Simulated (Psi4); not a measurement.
**SnCl2F2 (SMILES [F][Sn]([F])([Cl])[Cl]), step by step**

We compute a geometry optimisation (SVWN-RPA/STO-3G), then the harmonic vibrations of SnCl2F2. The job is set up through an ASE script.

The calculation is run with Psi4 1.11.

## (1) The system as given

The species is SnCl2F2 (5 atoms), meant as a singlet with charge 0. SMILES: `[F][Sn]([F])([Cl])[Cl]`. All atoms were displaced at random from a relaxed shape. The run starts from this shape.

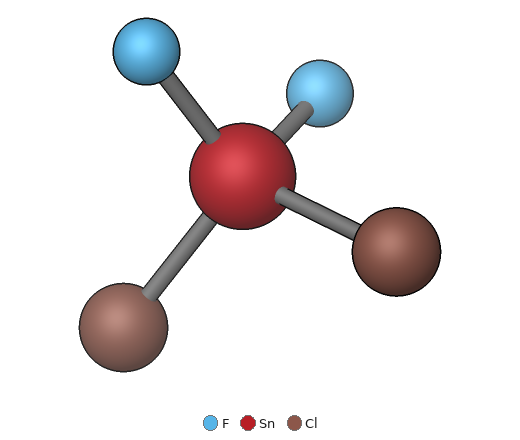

The structure, seen from a chosen angle (fluorine blue, tin red, chlorine brown).

## (2) A structure relaxation at SVWN-RPA/STO-3G (run 1)

File cl2f2sn.xyz:

```xyz
5
Cl2F2Sn
F     -0.084260    -0.322313     1.831127
Sn     0.056895    -0.067536    -0.052238
F      1.499281    -1.169316    -0.514334
Cl    -1.825821    -0.774765    -1.019166
Cl     0.411005     2.170611    -0.421252
```

File run.py:

```python
import numpy as np
from ase.calculators.psi4 import Psi4
from ase.io import read
from ase.optimize import FIRE

a = read('cl2f2sn.xyz')
calc = Psi4(atoms=a, method='svwn', basis='STO-3G', memory='1600MB', num_threads=1, charge=0, multiplicity=1, label='psi4-calc', reference='rks')
calc.psi4.set_options({'scf_type': 'pk'})
a.calc = calc

opt = FIRE(a)
done = opt.run(fmax=0.05, steps=60)
print('converged:', done)
for s, p in zip(a.symbols, a.positions):
    print(f'{s:2s} {p[0]:12.6f} {p[1]:12.6f} {p[2]:12.6f}')
```

Run with:

```
$ python run.py
```

psi4-calc.dat:

```text
[...]
  Running in c1 symmetry.
[...]
  Nuclear repulsion =  795.761863966523833
[...]
  Multiplicity = 1
[...]
  Nalpha       = 51
  Nbeta        = 51
[...]
    Number of basis functions: 55
[...]
   @RKS iter   1: -7064.51146637450256   -1.99312e+00   8.86015e-03 ADIIS/DIIS
[...]
   @RKS iter  11: -7064.66777143897889    4.54747e-12   1.37221e-09 DIIS
[...]
    Orbital Energies [Eh]
    ---------------------
    Doubly Occupied:
       1A   -1015.608845     2A   -147.946365     3A   -140.950434
       4A   -140.950402     5A   -140.950344     6A    -99.191169
       7A    -99.190505     8A    -27.100642     9A    -24.552141
      10A    -24.551851    11A    -24.551486    12A    -23.775353
      13A    -23.774200    14A    -16.788310    15A    -16.788270
      16A    -16.788005    17A    -16.787856    18A    -16.787741
      19A     -8.876821    20A     -8.876124    21A     -6.771615
      22A     -6.770911    23A     -6.757049    24A     -6.757002
      25A     -6.756439    26A     -6.756369    27A     -3.969716
      28A     -2.901052    29A     -2.900477    30A     -2.899810
      31A     -0.992387    32A     -0.986575    33A     -0.704718
      34A     -0.699579    35A     -0.568654    36A     -0.563984
[...]
  @RKS Final Energy: -7064.66777143897889
   => Energetics <=
    Nuclear Repulsion Energy =            795.7618639665238334
    One-Electron Energy =              -11369.6447779117297614
    Two-Electron Energy =                3740.4708772325338941
    DFT Exchange-Correlation Energy =    -231.2557347263063150
    Empirical Dispersion Energy =           0.0000000000000000
    VV10 Nonlocal Energy =                  0.0000000000000000
    Total Energy =                      -7064.6677714389788889
[...]
 Multipole Moments:
 ------------------------------------------------------------------------------------
     Multipole            Electronic (a.u.)      Nuclear  (a.u.)        Total (a.u.)
 ------------------------------------------------------------------------------------
 L = 1.  Multiply by 2.5417464519 to convert [e a0] to [Debye]
 Dipole X            :          3.3232416           -2.7215678            0.6016738
 Dipole Y            :         -3.3364936            2.7249213           -0.6115723
 Dipole Z            :          3.4037524           -2.7782302            0.6255222
 Magnitude           :                                                    1.0617486
[...]
  -Total Gradient:
     Atom            X                  Y                   Z
    ------   -----------------  -----------------  -----------------
       1        0.000423655360     0.000338732497     0.000326058771
       2       -0.000149299113    -0.000161316455     0.000046859264
       3       -0.000472410446     0.000258982566    -0.000130327378
       4        0.000343056212     0.000583166360    -0.000389147128
       5       -0.000510110966    -0.000563550063    -0.000280604648
[...]
```

The script printed:

```text
Step     Time          Energy          fmax
FIRE:    0 hh:mm:ss  -192239.330181        1.716646
FIRE:    1 hh:mm:ss  -192239.367429        0.947705
FIRE:    2 hh:mm:ss  -192239.384208        0.497078
FIRE:    3 hh:mm:ss  -192239.385075        0.450227
FIRE:    4 hh:mm:ss  -192239.386496        0.363865
FIRE:    5 hh:mm:ss  -192239.388013        0.251695
FIRE:    6 hh:mm:ss  -192239.389278        0.148677
FIRE:    7 hh:mm:ss  -192239.390243        0.237662
FIRE:    8 hh:mm:ss  -192239.391137        0.291133
FIRE:    9 hh:mm:ss  -192239.392205        0.299413
FIRE:   10 hh:mm:ss  -192239.393662        0.257809
FIRE:   11 hh:mm:ss  -192239.395360        0.164652
FIRE:   12 hh:mm:ss  -192239.396895        0.134960
FIRE:   13 hh:mm:ss  -192239.398057        0.142188
FIRE:   14 hh:mm:ss  -192239.399258        0.158950
FIRE:   15 hh:mm:ss  -192239.400757        0.103862
FIRE:   16 hh:mm:ss  -192239.401717        0.084518
FIRE:   17 hh:mm:ss  -192239.401701        0.158611
FIRE:   18 hh:mm:ss  -192239.401720        0.101959
FIRE:   19 hh:mm:ss  -192239.401477        0.109751
FIRE:   20 hh:mm:ss  -192239.401583        0.088093
FIRE:   21 hh:mm:ss  -192239.401735        0.050337
FIRE:   22 hh:mm:ss  -192239.401863        0.041666
converged: True
F     -0.107721    -0.312497     1.880595
Sn     0.066643    -0.095902     0.028037
F      1.514865    -1.113091    -0.581764
Cl    -1.841253    -0.786466    -1.048288
Cl     0.435106     2.120674    -0.445927
```

Wall time 58 s (1 thread of Intel Xeon 6975P-C (Granite Rapids), shared host); peak memory 0.53 GiB.

Steps, from the record of the run:

| step | energy from the first frame kept (eV) | largest force (eV/Å) |
| --- | --- | --- |
| 0 | 0.0000 | 1.7166 |
| 1 | -0.0372 | 0.9477 |
| 2 | -0.0540 | 0.4971 |
| 3 | -0.0549 | 0.4502 |
| 4 | -0.0563 | 0.3639 |
| 5 | -0.0578 | 0.2517 |
| 6 | -0.0591 | 0.1487 |
| 7 | -0.0601 | 0.2377 |
| 8 | -0.0610 | 0.2911 |
| 9 | -0.0620 | 0.2994 |
| 10 | -0.0635 | 0.2578 |
| 11 | -0.0652 | 0.1647 |
| 12 | -0.0667 | 0.1350 |
| 13 | -0.0679 | 0.1422 |
| 14 | -0.0691 | 0.1589 |
| 15 | -0.0706 | 0.1039 |
| 16 | -0.0715 | 0.0845 |
| 17 | -0.0715 | 0.1586 |
| 18 | -0.0715 | 0.1020 |
| 19 | -0.0713 | 0.1097 |
| 20 | -0.0714 | 0.0881 |
| 21 | -0.0716 | 0.0503 |
| 22 | -0.0717 | 0.0417 |

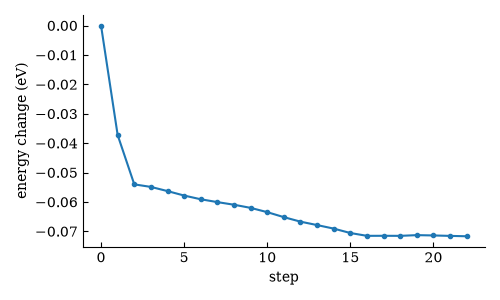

Energy along the run.

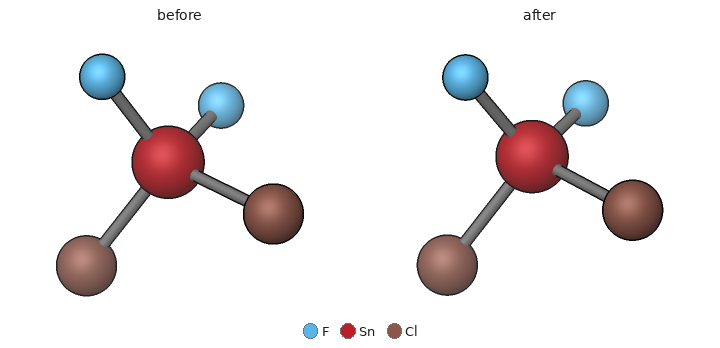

Before and after, at one scale.

After the run. Bond lengths: F1–Sn2 1.873 Å, Sn2–F3 1.872 Å, Sn2–Cl4 2.297 Å, Sn2–Cl5 2.296 Å. Angles: F1–Sn2–F3 109.4°, F1–Sn2–Cl4 110.6°, F1–Sn2–Cl5 109.3°, F3–Sn2–Cl4 109.1°, F3–Sn2–Cl5 109.5°, Cl4–Sn2–Cl5 109.1°.

## (3) Vibrational wavenumbers at SVWN-RPA/STO-3G (run 2)

File cl2f2sn_ase.py:

```python
import numpy as np
from ase.calculators.psi4 import Psi4
from ase import Atoms
from ase.vibrations import Vibrations

mol = Atoms(['F', 'Sn', 'F', 'Cl', 'Cl'], positions=[
    [-0.113524, -0.293615, 1.848103],
    [0.060839, -0.077021, -0.004454],
    [1.509062, -1.094209, -0.614256],
    [-1.847057, -0.767585, -1.080779],
    [0.429303, 2.139556, -0.478418],
])
calc = Psi4(atoms=mol, method='svwn', basis='STO-3G', memory='1600MB', num_threads=1, charge=0, multiplicity=1, label='cl2f2sn', reference='rks')
calc.psi4.set_options({'scf_type': 'pk'})
mol.calc = calc

vib = Vibrations(mol, delta=0.005)
vib.run()
vib.summary()
```

Run with:

```
$ python cl2f2sn_ase.py
```

cl2f2sn.dat:

```text
[...]
  Running in c1 symmetry.
[...]
  Nuclear repulsion =  795.862940202870959
[...]
  Multiplicity = 1
[...]
  Nalpha       = 51
  Nbeta        = 51
[...]
    Number of basis functions: 55
[...]
   @RKS iter   1: -7064.51167702181738   -1.99249e+00   8.85446e-03 ADIIS/DIIS
[...]
   @RKS iter  11: -7064.66777088521940    1.81899e-12   1.37229e-09 DIIS
[...]
    Orbital Energies [Eh]
    ---------------------
    Doubly Occupied:
       1A   -1015.608863     2A   -147.946383     3A   -140.950451
       4A   -140.950420     5A   -140.950362     6A    -99.191188
       7A    -99.190669     8A    -27.100659     9A    -24.552155
      10A    -24.551868    11A    -24.551502    12A    -23.775174
      13A    -23.774202    14A    -16.788326    15A    -16.788284
      16A    -16.788023    17A    -16.787871    18A    -16.787758
      19A     -8.876850    20A     -8.876276    21A     -6.771642
      22A     -6.771062    23A     -6.757068    24A     -6.757023
      25A     -6.756600    26A     -6.756526    27A     -3.969729
      28A     -2.901068    29A     -2.900491    30A     -2.899817
      31A     -0.992316    32A     -0.986515    33A     -0.704853
      34A     -0.699720    35A     -0.568660    36A     -0.563998
[...]
  @RKS Final Energy: -7064.66777088521940
   => Energetics <=
    Nuclear Repulsion Energy =            795.8629402028709592
    One-Electron Energy =              -11369.8442568674417998
    Two-Electron Energy =                3740.5694697611647825
    DFT Exchange-Correlation Energy =    -231.2559239818141634
    Empirical Dispersion Energy =           0.0000000000000000
    VV10 Nonlocal Energy =                  0.0000000000000000
    Total Energy =                      -7064.6677708852193973
[...]
 Multipole Moments:
 ------------------------------------------------------------------------------------
     Multipole            Electronic (a.u.)      Nuclear  (a.u.)        Total (a.u.)
 ------------------------------------------------------------------------------------
 L = 1.  Multiply by 2.5417464519 to convert [e a0] to [Debye]
 Dipole X            :          3.3233311           -2.7215655            0.6017656
 Dipole Y            :         -3.3360650            2.7249240           -0.6111410
 Dipole Z            :          3.3869913           -2.7655241            0.6214672
 Magnitude           :                                                    1.0591679
[...]
  -Total Gradient:
     Atom            X                  Y                   Z
    ------   -----------------  -----------------  -----------------
       1        0.000440017074     0.000413174115     0.000308549571
       2       -0.000100453873     0.000098319609    -0.000099611599
       3       -0.000474373967     0.000246157805    -0.000107802521
       4        0.000336677001     0.000554481005    -0.000364195888
       5       -0.000555956451    -0.000854559346    -0.000165175202
[...]
```

Standard output:

```text
---------------------
  #    meV     cm^-1
---------------------
  0    2.9i     23.5i
  1    2.5i     19.9i
  2    0.9i      7.6i
  3    0.5i      4.1i
  4    0.3i      2.4i
  5    0.3       2.6
  6   13.0     104.9
  7   16.4     132.0
  8   17.1     138.1
  9   17.6     142.2
 10   21.1     170.2
 11   47.2     380.8
 12   49.3     397.8
 13   77.9     628.1
 14   79.1     638.1
---------------------
Zero-point energy: 0.170 eV
```

Run time: 74 s. Hardware: 1 thread of Intel Xeon 6975P-C (Granite Rapids), shared host; peak memory 0.65 GiB.

## (4) Summary of results

| quantity | value |
| --- | --- |
| run 1, SVWN-RPA/STO-3G: total energy at the end | -7064.66777 Eh |
| run 1, SVWN-RPA/STO-3G: dipole moment | 2.70 D |
| run 1, SVWN-RPA/STO-3G: HOMO energy | -5.06 eV |
| run 1, SVWN-RPA/STO-3G: LUMO energy | -0.17 eV |
| run 1, SVWN-RPA/STO-3G: HOMO–LUMO gap | 4.88 eV |

In words: The optimisation (run 1, SVWN-RPA/STO-3G) took 22 steps and changed the energy by -0.072 eV. Relativity is left out (run 1, SVWN-RPA/STO-3G) although the molecule holds a heavy atom. Relativity is left out (run 2, SVWN-RPA/STO-3G) although the molecule holds a heavy atom.
